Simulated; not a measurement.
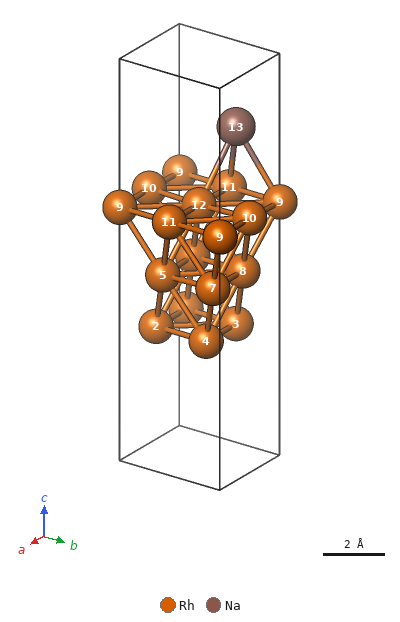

Fig. 1: The starting structure (ball-and-stick view of the cell of the calculation, with the vacuum cut short, seen slightly off an axis; atoms are numbered from 1 in the order of the input).

**Run report: NaRh12, nudged elastic band (part 1 of 3)**

The run: nudged elastic band of NaRh12 (slab, 13 atoms in the cell). Method and program: DFT PBE-D3(BJ), scalar-relativistic, plane waves, PAW, no spin polarisation.

The input holds or restrains some coordinates. It belongs to a series of runs on one base structure; here: band between the two ends. Figures and captions count atoms from 1; the log counts them from 0 in places.

### Input file
```yaml
crystal:
  lattice:
    - [5.374012, 0.0, 0.0]
    - [2.687006, 4.654031, 0.0]
    - [0.0, 0.0, 17.387862]
  atoms:
    - { symbol: Rh, position: [0.1666667, 0.1666667, 0.0575114] }
    - { symbol: Rh, position: [0.6666667, 0.1666667, 0.0575114] }
    - { symbol: Rh, position: [0.1666667, 0.6666667, 0.0575114] }
    - { symbol: Rh, position: [0.6666667, 0.6666667, 0.0575114] }
    - { symbol: Rh, position: [-0.16662789, 0.33337211, 0.17980253] }
    - { symbol: Rh, position: [0.33357727, 0.33292753, 0.1823871] }
    - { symbol: Rh, position: [-0.16707234, 0.83357715, 0.18238711] }
    - { symbol: Rh, position: [0.33359583, 0.83359571, 0.18236104] }
    - { symbol: Rh, position: [-0.0019862, 0.00411041, 0.30481103] }
    - { symbol: Rh, position: [0.50001735, 1.731e-05, 0.30765719] }
    - { symbol: Rh, position: [-0.00196628, 0.49803356, 0.30487416] }
    - { symbol: Rh, position: [0.5041104, 0.49801373, 0.30481109] }
    - { symbol: Na, position: [0.16767017, 0.66767259, 0.44495706] }
basis:
  ecutwfc: 420.0
kpoints:
  mp_grid: { grid: [4, 4, 1] }
hamiltonian:
  xc: pbe
  dispersion: d3bj
scf:
  occupations: { method: gaussian, width: 0.1 }
  lower_state_search: "off"
neb:
  images: 5
  f_tol: 0.05
  initial_path: linear
  max_iterations: 66
  optimiser: fire
  constraints: [{ sites: [0, 1, 2, 3] }]
  final_atoms:
    - { symbol: Rh, position: [0.1666667, 0.1666667, 0.0575114] }
    - { symbol: Rh, position: [0.6666667, 0.1666667, 0.0575114] }
    - { symbol: Rh, position: [0.1666667, 0.6666667, 0.0575114] }
    - { symbol: Rh, position: [0.6666667, 0.6666667, 0.0575114] }
    - { symbol: Rh, position: [-0.16707234, 0.3335771, 0.18238711] }
    - { symbol: Rh, position: [0.33359583, 0.33359566, 0.18236104] }
    - { symbol: Rh, position: [-0.16662789, 0.83337206, 0.17980253] }
    - { symbol: Rh, position: [0.33357727, 0.83292748, 0.1823871] }
    - { symbol: Rh, position: [-0.00196628, -0.00196649, 0.30487416] }
    - { symbol: Rh, position: [0.5041104, -0.00198632, 0.30481109] }
    - { symbol: Rh, position: [-0.0019862, 0.50411036, 0.30481103] }
    - { symbol: Rh, position: [0.50001735, 0.50001726, 0.30765719] }
    - { symbol: Na, position: [0.16767017, 1.16767254, 0.44495706] }
  order_check: true
```

Hardware: 4 threads of Intel Xeon (Sapphire Rapids), 16 GiB of memory available, shared host.

Command:
```bash
dft run input.yaml --threads 4 --pin off --max-ram 10240MiB --backend cpu --events-out ev --progress --plain --runs-dir out
```

### Output
```
Warning: neb: disabling space-group detection — the band's intermediate images generally break the endpoint symmetry, so no spatial operation reduces the k-mesh or symmetrises the density, except that a semilocal band can use its path's symmetry ahead of convergence; time reversal is kept, so that k and −k are solved as one point where they differ and the mesh holds both, and exact exchange and, on two spinor components, a DFT+U term hold to it where the run has them: on two components no moment then forms, and a state that bears one, which a typed moment (crystal.atoms[].spin; refused beside efield: under a hybrid functional) reaches, can lie lower, under hf by electronvolts; crystal.symmetry.detect: false (a key that needs symmetry detection or time reversal refuses this as the deck is read) with time_reversal: false beside it drops time reversal too
Engine: dft, x86_64-unknown-linux-gnu
Pseudopotentials: kind: paw
Pseudopotential: Rh, paw, valence charge 17, recommended cutoff 420 eV (normal), Rh.paw
Pseudopotential: Na, paw, valence charge 9, recommended cutoff 420 eV (normal), Na.paw
Functional definition: PBE
  parameter kappa = 0.804
  parameter beta = 0.06672455060314922
  exchange = pbe_x(kappa = kappa, mu = beta*pi^2/3)
  correlation = pbe_c(beta = beta)
parallel-image band execution: 2 concurrent image workers
NEB image 0
Crystal: 13 atoms, lattice volume = 434.885 Å³
Basis set: ecut = 420 eV, 8453 PW (Γ), exchange–correlation on 72×72×240 points (8 copies of the dense FFT grid, shifted against one another)
Bands: 128, of which v1, the nominal top of the filled ones, is band 107 counted from 1 (106 counted from 0)
Symmetry: 1 space group operations
k-points: 10 of 16 (time reversal used)
Non-local potential: Rh, projectors of the file, l = 0: 3, l = 1: 2, l = 2: 2, l = 3: 1
Non-local potential: Na, projectors of the file, l = 0: 3, l = 1: 2, l = 2: 1
PAW form: soft (Blöchl's): semilocal exchange-correlation on the pseudo side does not see the compensation charge
PAW one-centre angular grid: Rh, 590 points (default); XC on 64 Gauss nodes
PAW one-centre angular grid: Na, 110 points (default); XC on 64 Gauss nodes
Initial density: superposition of atomic densities (neutral atoms: chi_scale 0, normalization atom), corrected by the library's trained network
Initial wavefunctions: pseudopotential atomic-orbital guess
Functional: x = pbe(κ = 0.804, μ = 0.2195149727645171), c = pbe(β = 0.06672455060314922)
SCF iter   1: F=—  HF=-78322.553021 eV  |F-HF|=—  |Δ(HF+E_count)|=         —  Δρ=4.50e-2  dr2=9.33e1  ethr=1.77e-3  ⟨swp⟩=7.3  Hψ=4935  notcnv=0  defer=23
preconditioner: auto → LDOS  [metal: Δε(μ)=0.023 eV  Ē_g=6.217 eV  σ=0.100 eV  W_gap=0.13  n_scr=96 (ndim 8)  ℏωp=19.1 eV  f_vac=0.521  D(μ)=20.55/eV (n_scr^D=202)  β→1.0]
SCF iter   2: F=—  HF=-78321.358655 eV  |F-HF|=—  |Δ(HF+E_count)|=    1.19e0  Δρ=2.23e-2  dr2=6.31e0  ethr=1.77e-3  ⟨swp⟩=2.6  Hψ=1916  notcnv=0  defer=99
SCF iter   3: F=—  HF=-78321.211937 eV  |F-HF|=—  |Δ(HF+E_count)|=   1.47e-1  Δρ=7.65e-3  dr2=1.38e0  ethr=1.77e-3  ⟨swp⟩=2.0  Hψ=1278  notcnv=0  defer=99
SCF iter   4: F=—  HF=-78321.242422 eV  |F-HF|=—  |Δ(HF+E_count)|=   3.05e-2  Δρ=1.50e-3  dr2=4.16e-2  ethr=6.46e-4  ⟨swp⟩=2.0  Hψ=1228  notcnv=0  defer=99
SCF iter   5: F=—  HF=-78321.248273 eV  |F-HF|=—  |Δ(HF+E_count)|=   5.85e-3  Δρ=7.04e-4  dr2=2.80e-3  ethr=1.95e-5  ⟨swp⟩=2.0  Hψ=1818  notcnv=0  defer=99
SCF iter   6: F=—  HF=-78321.247858 eV  |F-HF|=—  |Δ(HF+E_count)|=   4.15e-4  Δρ=3.26e-4  dr2=4.24e-4  ethr=1.32e-6  ⟨swp⟩=2.0  Hψ=1731  notcnv=0  defer=99
SCF iter   7: F=—  HF=-78321.247968 eV  |F-HF|=—  |Δ(HF+E_count)|=   1.10e-4  Δρ=2.60e-4  dr2=2.72e-4  ethr=1.99e-7  ⟨swp⟩=3.0  Hψ=2494  notcnv=0  defer=99
SCF iter   8: F=—  HF=-78321.247926 eV  |F-HF|=—  |Δ(HF+E_count)|=   4.17e-5  Δρ=9.37e-5  dr2=4.78e-5  ethr=1.28e-7  ⟨swp⟩=2.0  Hψ=1408  notcnv=0  defer=99
SCF iter   9: F=—  HF=-78321.248453 eV  |F-HF|=—  |Δ(HF+E_count)|=   5.27e-4  Δρ=4.04e-5  dr2=8.13e-6  ethr=2.24e-8  ⟨swp⟩=2.4  Hψ=1845  notcnv=0  defer=99
SCF iter  10: F=—  HF=-78321.248452 eV  |F-HF|=—  |Δ(HF+E_count)|=   9.51e-7  Δρ=1.07e-5  dr2=9.49e-7  ethr=3.81e-9  ⟨swp⟩=2.3  Hψ=1861  notcnv=0  defer=99
SCF iter  11: F=-78321.248452 eV  HF=-78321.248452 eV  |F-HF|=7.31e-8  |Δ(HF+E_count)|=   1.74e-7  Δρ=3.45e-6  dr2=8.91e-8  ethr=4.69e-11  ⟨swp⟩=3.7  Hψ=5333  notcnv=0
SCF 1 converged in 11 iterations: F = -78321.248452 eV  dr2 = 8.91e-8
  greatest PAW one-centre occupation: 1.000 electrons in one spin orbital (limit 2), on the Rh atom at site 4 (counted from 0), in its partial waves of l = 0
NSCF: frozen V_eff on 10 k-points
NEB image 6
SCF iter   1: F=—  HF=-78322.553453 eV  |F-HF|=—  |Δ(HF+E_count)|=         —  Δρ=4.50e-2  dr2=9.33e1  ethr=1.77e-3  ⟨swp⟩=7.3  Hψ=4930  notcnv=0  defer=22
SCF iter   2: F=—  HF=-78321.357512 eV  |F-HF|=—  |Δ(HF+E_count)|=    1.20e0  Δρ=2.23e-2  dr2=6.30e0  ethr=1.77e-3  ⟨swp⟩=2.5  Hψ=1886  notcnv=0  defer=99
SCF iter   3: F=—  HF=-78321.212395 eV  |F-HF|=—  |Δ(HF+E_count)|=   1.45e-1  Δρ=7.63e-3  dr2=1.37e0  ethr=1.77e-3  ⟨swp⟩=2.0  Hψ=1278  notcnv=0  defer=99
SCF iter   4: F=—  HF=-78321.242541 eV  |F-HF|=—  |Δ(HF+E_count)|=   3.01e-2  Δρ=1.49e-3  dr2=4.19e-2  ethr=6.44e-4  ⟨swp⟩=2.0  Hψ=1228  notcnv=0  defer=99
SCF iter   5: F=—  HF=-78321.248257 eV  |F-HF|=—  |Δ(HF+E_count)|=   5.72e-3  Δρ=6.99e-4  dr2=2.68e-3  ethr=1.97e-5  ⟨swp⟩=2.0  Hψ=1809  notcnv=0  defer=99
SCF iter   6: F=—  HF=-78321.247866 eV  |F-HF|=—  |Δ(HF+E_count)|=   3.91e-4  Δρ=3.22e-4  dr2=4.12e-4  ethr=1.26e-6  ⟨swp⟩=2.0  Hψ=1731  notcnv=0  defer=99
SCF iter   7: F=—  HF=-78321.247971 eV  |F-HF|=—  |Δ(HF+E_count)|=   1.05e-4  Δρ=2.46e-4  dr2=2.51e-4  ethr=1.94e-7  ⟨swp⟩=3.0  Hψ=2506  notcnv=0  defer=99
SCF iter   8: F=—  HF=-78321.247934 eV  |F-HF|=—  |Δ(HF+E_count)|=   3.72e-5  Δρ=8.95e-5  dr2=4.50e-5  ethr=1.18e-7  ⟨swp⟩=2.0  Hψ=1408  notcnv=0  defer=99
SCF iter   9: F=—  HF=-78321.248453 eV  |F-HF|=—  |Δ(HF+E_count)|=   5.19e-4  Δρ=3.87e-5  dr2=7.59e-6  ethr=2.11e-8  ⟨swp⟩=2.3  Hψ=1829  notcnv=0  defer=99
SCF iter  10: F=—  HF=-78321.248452 eV  |F-HF|=—  |Δ(HF+E_count)|=   8.49e-7  Δρ=1.01e-5  dr2=8.64e-7  ethr=3.57e-9  ⟨swp⟩=2.0  Hψ=1650  notcnv=0  defer=99
SCF iter  11: F=-78321.248452 eV  HF=-78321.248452 eV  |F-HF|=6.72e-8  |Δ(HF+E_count)|=   1.74e-7  Δρ=3.31e-6  dr2=8.35e-8  ethr=4.69e-11  ⟨swp⟩=3.7  Hψ=5247  notcnv=0
SCF 2 converged in 11 iterations: F = -78321.248452 eV  dr2 = 8.35e-8
  greatest PAW one-centre occupation: 1.000 electrons in one spin orbital (limit 2), on the Rh atom at site 6 (counted from 0), in its partial waves of l = 0
NSCF: frozen V_eff on 10 k-points
NEB end point (image 0): max|allowed force component| = 5.598e-3 eV/Å (the criterion of neb.relax_end_points is 1.000e-2)
NEB end point (image 6): max|allowed force component| = 5.592e-3 eV/Å (the criterion of neb.relax_end_points is 1.000e-2)
NEB image 1
SCF iter   1: F=—  HF=-78322.502053 eV  |F-HF|=—  |Δ(HF+E_count)|=         —  Δρ=4.45e-2  dr2=9.12e1  ethr=1.77e-3  ⟨swp⟩=7.2  Hψ=4923  notcnv=0  defer=22
[...]
preconditioner: auto → LDOS  [metal: Δε(μ)=0.007 eV  Ē_g=6.215 eV  σ=0.100 eV  W_gap=0.04  n_scr=96 (ndim 8)  ℏωp=19.1 eV  f_vac=0.521  D(μ)=20.60/eV (n_scr^D=202)  β→1.0]
NEB image 2
preconditioner: auto → LDOS  [metal: Δε(μ)=0.006 eV  Ē_g=6.219 eV  σ=0.100 eV  W_gap=0.03  n_scr=96 (ndim 8)  ℏωp=19.1 eV  f_vac=0.521  D(μ)=20.63/eV (n_scr^D=202)  β→1.0]
NEB image 3
preconditioner: auto → LDOS  [metal: Δε(μ)=0.016 eV  Ē_g=6.224 eV  σ=0.100 eV  W_gap=0.09  n_scr=96 (ndim 8)  ℏωp=19.1 eV  f_vac=0.521  D(μ)=20.63/eV (n_scr^D=202)  β→1.0]
NEB image 4
NEB image 5
NEB iter   1: max|band force component| = 8.023e-1 eV/Å  barrier→ = 0.1004 eV  barrier← = 0.1004 eV  Δτ_max = 0.0123 Å  (77 SCF iters)
NEB image 1
Initial density: handed on by an earlier stage of this run
Initial wavefunctions: those handed on with the density
preconditioner: auto → LDOS  [metal: Δε(μ)=0.052 eV  Ē_g=6.137 eV  σ=0.100 eV  W_gap=0.29  n_scr=96 (ndim 8)  ℏωp=19.1 eV  f_vac=0.520  D(μ)=25.63/eV (n_scr^D=264)  β→1.0]
NEB image 2
preconditioner: auto → LDOS  [metal: Δε(μ)=0.052 eV  Ē_g=6.137 eV  σ=0.100 eV  W_gap=0.29  n_scr=96 (ndim 8)  ℏωp=19.1 eV  f_vac=0.520  D(μ)=25.61/eV (n_scr^D=264)  β→1.0]
NEB image 3
preconditioner: auto → LDOS  [metal: Δε(μ)=0.052 eV  Ē_g=6.137 eV  σ=0.100 eV  W_gap=0.29  n_scr=96 (ndim 8)  ℏωp=19.1 eV  f_vac=0.520  D(μ)=25.60/eV (n_scr^D=264)  β→1.0]
NEB image 4
NEB image 5
NEB iter   2: max|band force component| = 6.328e-1 eV/Å  barrier→ = 0.0868 eV  barrier← = 0.0868 eV  Δτ_max = 0.0220 Å  (36 SCF iters)
[... from here on the SCF iterations and repeated set-up lines of each step are left out, up to the last step ...]
NEB image 1
NEB image 2
NEB image 3
NEB image 4
NEB image 5
NEB iter   3: max|band force component| = 3.293e-1 eV/Å  barrier→ = 0.0696 eV  barrier← = 0.0696 eV  CI = image 3  Δτ_max = 0.0266 Å  (38 SCF iters)
NEB image 1
NEB image 2
NEB image 3
NEB image 4
NEB image 5
NEB iter   4: max|band force component| = 1.330e-1 eV/Å  barrier→ = 0.0604 eV  barrier← = 0.0604 eV  CI = image 3  Δτ_max = 0.0229 Å  (40 SCF iters)
NEB image 1
NEB image 2
NEB image 3
NEB image 4
NEB image 5
NEB iter   5: max|band force component| = 3.455e-1 eV/Å  barrier→ = 0.0617 eV  barrier← = 0.0617 eV  CI = image 3  Δτ_max = 0.0013 Å  (39 SCF iters)
NEB image 1
NEB image 2
NEB image 3
NEB image 4
NEB image 5
NEB iter   6: max|band force component| = 3.249e-1 eV/Å  barrier→ = 0.0610 eV  barrier← = 0.0610 eV  CI = image 3  Δτ_max = 0.0025 Å  (23 SCF iters)
NEB image 1
NEB image 2
NEB image 3
NEB image 4
NEB image 5
NEB iter   7: max|band force component| = 2.852e-1 eV/Å  barrier→ = 0.0598 eV  barrier← = 0.0598 eV  CI = image 3  Δτ_max = 0.0036 Å  (28 SCF iters)
NEB image 1
NEB image 2
NEB image 3
NEB image 4
NEB image 5
NEB iter   8: max|band force component| = 2.299e-1 eV/Å  barrier→ = 0.0584 eV  barrier← = 0.0584 eV  CI = image 3  Δτ_max = 0.0044 Å  (28 SCF iters)
NEB image 1
NEB image 2
NEB image 3
NEB image 4
NEB image 5
NEB iter   9: max|band force component| = 1.633e-1 eV/Å  barrier→ = 0.0569 eV  barrier← = 0.0569 eV  CI = image 3  Δτ_max = 0.0049 Å  (29 SCF iters)
NEB image 1
NEB image 2
NEB image 3
NEB image 4
NEB image 5
NEB iter  10: max|band force component| = 1.189e-1 eV/Å  barrier→ = 0.0557 eV  barrier← = 0.0557 eV  CI = image 3  Δτ_max = 0.0051 Å  (29 SCF iters)
NEB image 1
NEB image 2
NEB image 3
NEB image 4
NEB image 5
NEB iter  11: max|band force component| = 1.224e-1 eV/Å  barrier→ = 0.0548 eV  barrier← = 0.0548 eV  CI = image 3  Δτ_max = 0.0051 Å  (31 SCF iters)
NEB image 1
NEB image 2
NEB image 3
NEB image 4
NEB image 5
NEB iter  12: max|band force component| = 1.259e-1 eV/Å  barrier→ = 0.0542 eV  barrier← = 0.0542 eV  CI = image 3  Δτ_max = 0.0058 Å  (33 SCF iters)
NEB image 1
NEB image 2
NEB image 3
NEB image 4
NEB image 5
NEB iter  13: max|band force component| = 1.287e-1 eV/Å  barrier→ = 0.0536 eV  barrier← = 0.0536 eV  CI = image 3  Δτ_max = 0.0073 Å  (29 SCF iters)
NEB image 1
NEB image 2
NEB image 3
NEB image 4
NEB image 5
NEB iter  14: max|band force component| = 1.304e-1 eV/Å  barrier→ = 0.0527 eV  barrier← = 0.0527 eV  CI = image 3  Δτ_max = 0.0090 Å  (28 SCF iters)
NEB image 1
NEB image 2
NEB image 3
NEB image 4
NEB image 5
NEB iter  15: max|band force component| = 1.304e-1 eV/Å  barrier→ = 0.0514 eV  barrier← = 0.0514 eV  CI = image 3  Δτ_max = 0.0111 Å  (28 SCF iters)
NEB image 1
NEB image 2
NEB image 3
NEB image 4
NEB image 5
NEB iter  16: max|band force component| = 1.282e-1 eV/Å  barrier→ = 0.0495 eV  barrier← = 0.0495 eV  CI = image 3  Δτ_max = 0.0136 Å  (28 SCF iters)
NEB image 1
NEB image 2
NEB image 3
NEB image 4
NEB image 5
NEB iter  17: max|band force component| = 1.237e-1 eV/Å  barrier→ = 0.0472 eV  barrier← = 0.0472 eV  CI = image 3  Δτ_max = 0.0166 Å  (30 SCF iters)
NEB image 1
NEB image 2
NEB image 3
NEB image 4
NEB image 5
NEB iter  18: max|band force component| = 1.173e-1 eV/Å  barrier→ = 0.0446 eV  barrier← = 0.0446 eV  CI = image 3  Δτ_max = 0.0201 Å  (31 SCF iters)
NEB image 1
NEB image 2
NEB image 3
NEB image 4
NEB image 5
NEB iter  19: max|band force component| = 1.103e-1 eV/Å  barrier→ = 0.0417 eV  barrier← = 0.0417 eV  CI = image 3  Δτ_max = 0.0242 Å  (31 SCF iters)
NEB image 1
NEB image 2
NEB image 3
NEB image 4
NEB image 5
NEB iter  20: max|band force component| = 1.041e-1 eV/Å  barrier→ = 0.0386 eV  barrier← = 0.0386 eV  CI = image 3  Δτ_max = 0.0290 Å  (33 SCF iters)
NEB image 1
NEB image 2
NEB image 3
NEB image 4
NEB image 5
NEB iter  21: max|band force component| = 9.967e-2 eV/Å  barrier→ = 0.0351 eV  barrier← = 0.0351 eV  CI = image 3  Δτ_max = 0.0344 Å  (33 SCF iters)
NEB image 1
NEB image 2
NEB image 3
NEB image 4
NEB image 5
NEB iter  22: max|band force component| = 9.655e-2 eV/Å  barrier→ = 0.0307 eV  barrier← = 0.0307 eV  CI = image 3  Δτ_max = 0.0408 Å  (33 SCF iters)
NEB image 1
NEB image 2
NEB image 3
NEB image 4
NEB image 5
```

Timing: the PBE-D3(BJ) path search behind this (13 atoms in its input) took 25 min of wall time on 4 threads of Intel Xeon Platinum 8488C (Sapphire Rapids). The machine was shared, so the time is rough. The program was a development build.
